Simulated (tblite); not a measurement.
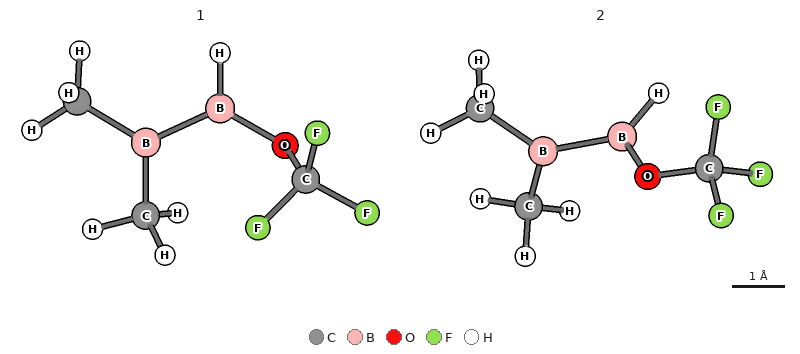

Two geometries of C3H7B2F3O, drawn at one scale. One is the start of a relaxation, the other its converged end. Style: ball-and-stick. Shown at a tilt.

Computed with GFN2-xTB geometry optimisation, gas phase in tblite. 

Q: Which one is relaxed?

A: Structure 2 is the relaxed one. The atom that moves furthest after the best rigid fit is an F atom (1.64 Å). Largest moves by element: F 1.64 Å, O 1.50 Å, H 1.45 Å, C 0.65 Å, B 0.55 Å. Near-neighbour distances that change, for instance: B–O 1.474 → 1.379 Å, C–O 1.403 → 1.313 Å, C–F 1.393 → 1.344 Å, C–H 1.121 → 1.087 Å. Bond angles that change, for instance: B–O–C 110.9° → 123.6°, O–C–F 108.9° → 113.9°, B–B–H 119.0° → 123.8°. Groups turn about C–O by about 120°, B–B by about 85°, B–O by about 80°. After 114 geometry steps the energy has fallen by 126.8 kJ/mol. Cost: 0.72 s on 1 thread of Arm Neoverse V1 (shared host).
